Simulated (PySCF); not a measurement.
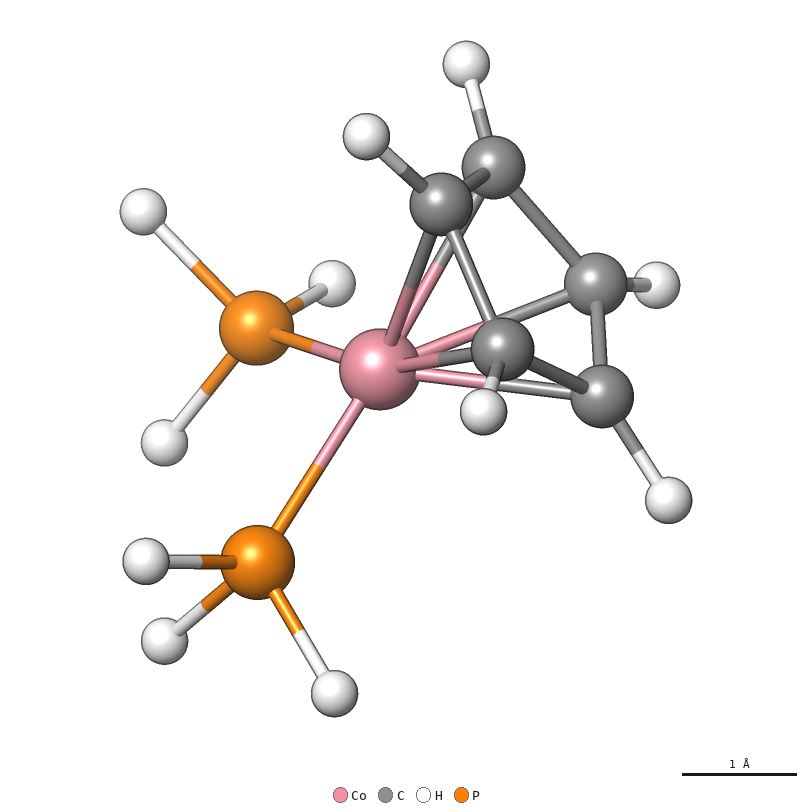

Source: calculation with PySCF.

Ball-and-stick drawing of a structure. Every bond is drawn as one stick, whatever its order.

Charge 0, singlet.

Describe the molecule.

It has 19 atoms: 5 carbon, 11 hydrogen, 1 cobalt and 2 phosphorus (C₅H₁₁CoP₂). SMILES: `[PH3]->[Co+]1234(<-[PH3])<-[cH]5[cH]->1[cH]->2[cH-]->3[cH]->45`.

Timing: the PBE0-D3(BJ)/def2-SVP geometry optimisation behind this (19 atoms in its input) took 4.5 min of wall time on 2 threads of AMD EPYC 7B13, with a peak memory of 0.97 GiB. The host was shared, so the time is rough.
